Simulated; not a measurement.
# HfC/BP/TaC: predicting the conductance of a thicker barrier

**Method.** Plane waves with PAW datasets, PBE. Interfaces are relaxed in a short slab (with D3(BJ) where the barrier is layered), set between ideal electrode layers that go on as semi-infinite leads, and the zero-bias conductance G at 300 K comes from T(E) on a typed mesh. The error is the largest of the program's estimates from energy step, mesh, the leads' potential steps and neutrality; its separate bound for narrow resonances between the energies solved isn't counted and can be far larger. The lower electrode is HfC (rock salt 111), the upper TaC (rock salt 111) and the barrier BP (zinc blende 111), on a net of side 3.217 Å; d is the distance between the electrodes' last planes.

What is known so far:

```tsv
planes in the barrier	d (Å)	G (S/m²)	error (%)	lead step (meV)
4	6.97	3.04e13	39	54
6	9.64	2.49e13	78	87
8	12.31	6.80e12	79	87
10	14.98	3.22e12	62	87
```

**Question.** A further run has 12 planes, d = 17.65 Å. Fit G ∝ exp(−βd) to the rows shown and predict its conductance.

Working: Take y = ln G: 31.05, 30.85, 29.55 and 28.80. The means are d = 10.98 Å and y = 30.06; Σ(Δd Δy) = −10.73 and Σ(Δd)² = 35.64, so the slope is −0.301 Å⁻¹ (β = 0.301 Å⁻¹). At d = 17.65 Å, y = 30.06 − 0.301 × 6.67 = 28.05, or G = 1.52e12 S/m².

What the calculation gave: The run gave 1.91e12 S/m², with an error estimate of 56 % and a lead step of 87 meV. The prediction is 0.798 times that, too low by 20 %. That lies within the runs' own error estimates, carried through the fit.

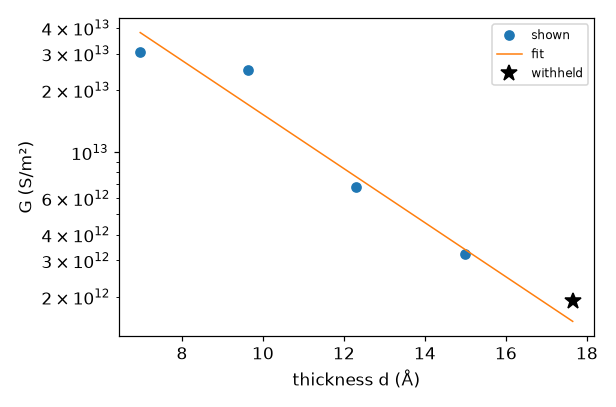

Fit and withheld run.

**Limits.** The interfaces are ideal, one cell wide, strained to a common net and relaxed from one registry with their symmetry kept. PBE's gaps are too small, so true decay constants are likely larger where the Fermi level lies deep in a gap. No spin-orbit coupling, phonons, disorder or image charges enter. The rows shown are chosen by tests on error estimates (under 100 to 120 %), lead steps (under 150 meV, though the program warns over 25), intact interfaces and, for fits, a steady trend in the rows shown; the data set holds 414 series of this kind, and not all pass.

Measured cost of this study's runs, whether or not they are used above (PBE, cutoff 420 eV), all on 4 threads of Intel Xeon 6975P-C (Granite Rapids), shared host:

| run | formula | atoms | k-mesh | wall time |
| --- | --- | --- | --- | --- |
| cell relaxation | HfC | 6 | 12×12×4 | 8 s |
| cell relaxation | TaC | 6 | 12×12×4 | 3.4 s |
| relaxation of atoms | Hf2Ta2B3P3C4 | 14 | 8×8×1 | 41 s |
| SCF and transmission | Hf7Ta7B2P2C16 | 34 | 12×12×1 | 93 s |
| SCF and transmission | Hf7Ta7B3P3C16 | 36 | 12×12×1 | 1.9 min |
| SCF and transmission | Hf7Ta7B4P4C16 | 38 | 12×12×1 | 1.8 min |
| SCF and transmission | Hf7Ta7B5P5C16 | 40 | 12×12×1 | 2.1 min |
| SCF and transmission | Hf7Ta7B6P6C16 | 42 | 12×12×1 | 2.1 min |

[Logs are printed without paths, hosts, clocks, repeated set-up lines and the standing remarks that a program may print on its own settings, such as how far it seeks lower states.]
